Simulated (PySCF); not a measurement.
Run report: Si2PH6F, excited-state calculation

System: Si2PH6F, SMILES FP([SiH3])[SiH3].
Method: TDDFT CAM-B3LYP/def2-SVPD, vertical, gas phase, core orbitals frozen in the response (PySCF 2.14.0).

The geometry comes from this level: GFN2-xTB, normal-mode sample at 600 K. It belongs to a series of runs on one base structure; here: normal-mode sample 3 at 600 K.

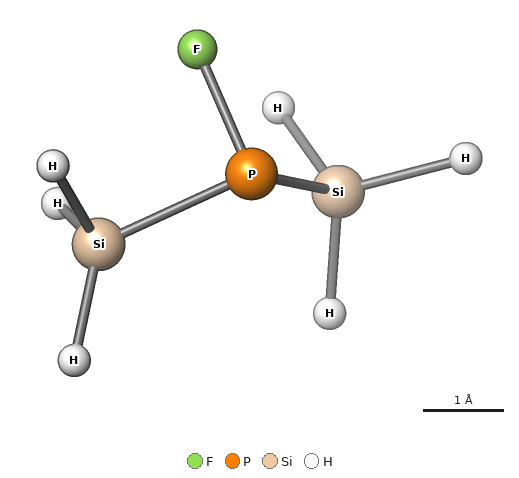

**Figure 1.** The input geometry (ball-and-stick view, seen at a tilt). Bond lengths as drawn: F–P 1.74 Å, H–Si 1.49 to 1.71 Å and P–Si 2.15 to 2.22 Å.

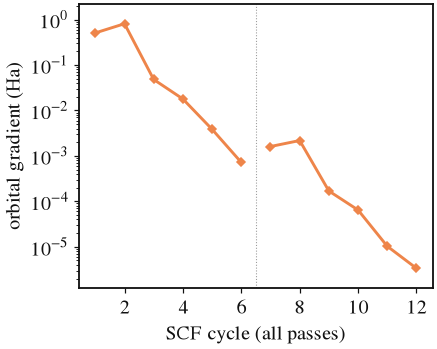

**Figure 2.** Convergence of the self-consistent field: orbital gradient against the SCF cycle. The dotted line marks the change from a coarse to the final integration grid. The first 6 cycles use a coarse grid, the final grid takes over at cycle 7, and the field converges after 12 cycles in all.

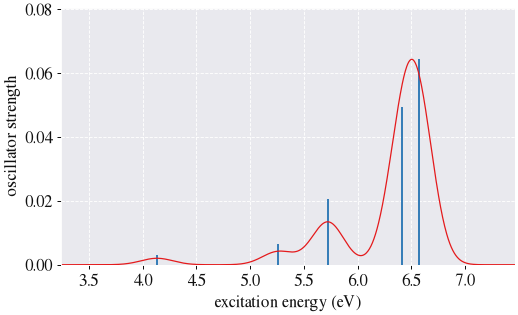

**Figure 3.** Computed excitations as sticks (degenerate states added up, dark ones marked on the axis), with a Gaussian envelope of 0.35 eV full width at half maximum, scaled to the tallest. Of the 5 states the lowest lies at 4.13 eV (f = 0.003); the strongest line is at 6.57 eV, or 189 nm (f = 0.064).

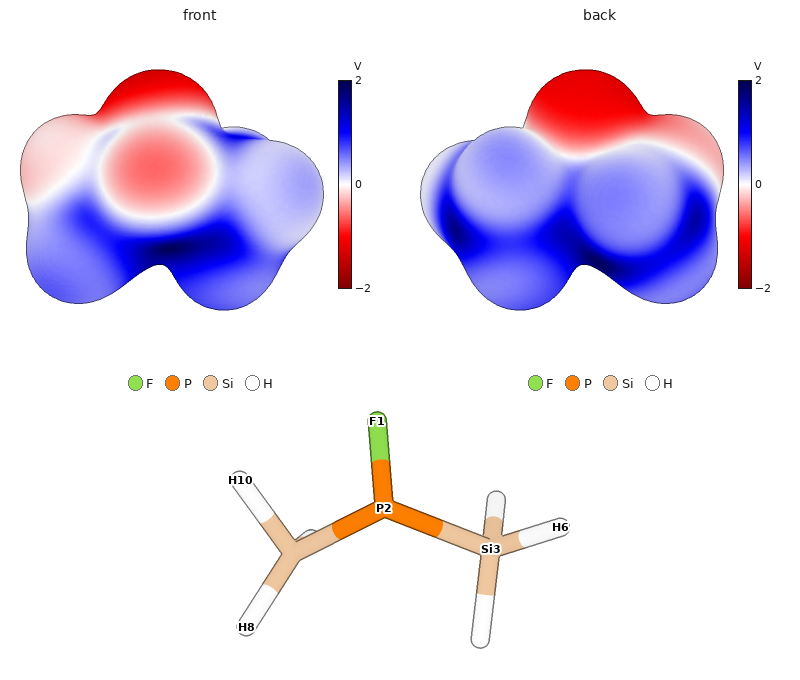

**Figure 4.** The electrostatic potential painted on the density surface at 0.002 e/bohr³, seen face on and from behind; red is negative and blue positive. The bare structure is drawn below in the same view.

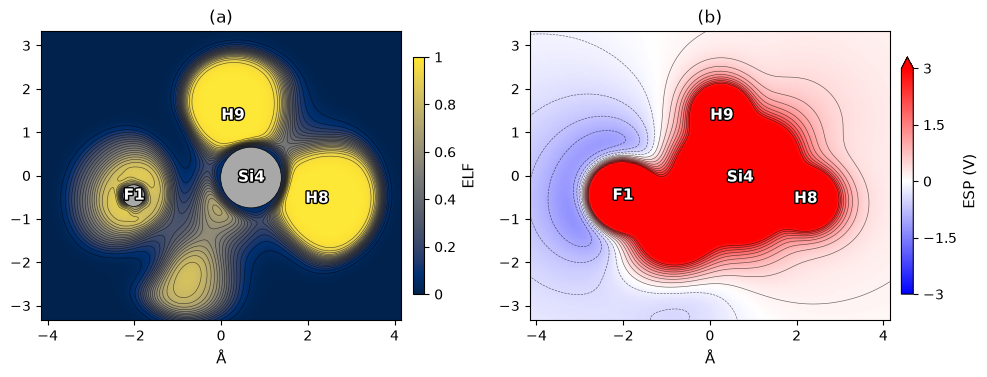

**Figure 5.** (a) electron localisation function; (b) electrostatic potential on the plane of atoms H8, Si4 and H9. Grey discs, where drawn, cover atomic cores. The section cuts through F, Si and H sites. Si–H (1.49 Å): the ELF climbs to about 1 towards the hydrogen, as it does in any bond to H.

The input and output of the run follow.

**Input file**
```
{"job": {"kind": "uv", "xc": "CAM-B3LYP", "basis": "def2-SVPD", "nstates": 5, "ntriplets": 2}, "charge": 0, "multiplicity": 1}
F      0.303463    -2.056983     0.314325
P     -0.065165    -0.576736     1.143602
Si    -1.756301     0.027178    -0.162084
Si     1.643030     0.332299     0.211001
H     -1.656206     1.591299    -0.271345
H     -3.112222    -0.439506     0.778348
H     -1.544270    -0.815651    -1.591113
H      2.262952     1.646974     0.866423
H      1.599408     0.067965    -1.252917
H      2.535826    -0.876117     0.946399
```

The first line tells a small driver script what to run in PySCF; the rest is the geometry in Å.

Run as:
```bash
OMP_NUM_THREADS=1 python <driver script> task.json out
```

**What the program printed**
```
coarse grid: 9680 points
cycle   1  E = -1023.1821160608  dE = -2.157e-01  |g| = 5.081e-01  |ddm| = 3.027e+00
cycle   2  E = -1023.1282099327  dE =  5.391e-02  |g| = 8.092e-01  |ddm| = 1.045e+00
cycle   3  E = -1023.2421904796  dE = -1.140e-01  |g| = 4.801e-02  |ddm| = 5.287e-01
cycle   4  E = -1023.2428807314  dE = -6.903e-04  |g| = 1.787e-02  |ddm| = 1.083e-01
cycle   5  E = -1023.2430088881  dE = -1.282e-04  |g| = 3.845e-03  |ddm| = 4.096e-02
cycle   6  E = -1023.2430149628  dE = -6.075e-06  |g| = 7.190e-04  |ddm| = 1.013e-02
final grid: 79616 points
cycle   7  E = -1023.3654627457  dE = -3.715e-06  |g| = 1.609e-03  |ddm| = 1.403e-02
cycle   8  E = -1023.3654624856  dE =  2.601e-07  |g| = 2.179e-03  |ddm| = 3.358e-03
cycle   9  E = -1023.3654632777  dE = -7.921e-07  |g| = 1.689e-04  |ddm| = 1.495e-03
cycle  10  E = -1023.3654632870  dE = -9.259e-09  |g| = 6.445e-05  |ddm| = 3.765e-04
cycle  11  E = -1023.3654632892  dE = -2.159e-09  |g| = 1.027e-05  |ddm| = 1.532e-04
cycle  12  E = -1023.3654632893  dE = -1.423e-10  |g| = 3.359e-06  |ddm| = 4.053e-05
converged SCF energy = -1023.3654632893

Static polarisability (au): isotropic 93.527, principal 80.888 86.076 113.618

Singlet excitations
state   eV       nm        f      main configurations
  1   4.1322    300.0   0.00312   H->L 0.96
  2   5.2623    235.6   0.00639   H-1->L 0.90
  3   5.7213    216.7   0.02067   H->L+1 0.92
  4   6.4090    193.5   0.04947   H->L+2 0.86
  5   6.5672    188.8   0.06437   H->L+3 0.85

Triplet excitations (Tamm-Dancoff, eV): 3.2810 4.6860
```

**Results in brief**

| quantity | value |
| --- | --- |
| outcome | converged |
| total energy | −1023.365463 hartree |
| HOMO | −8.59 eV |
| LUMO | −0.66 eV |
| dipole moment | 2.74 D |
| mean polarisability | 93.53 a.u. |
| lowest singlet excitation | 4.13 eV |
| hardware | 1 CPU thread, shared host |
| wall time | 27 s |
| peak memory | 0.64 GiB |

Hardware: one thread of Arm Neoverse N1. The machine was shared with other jobs.
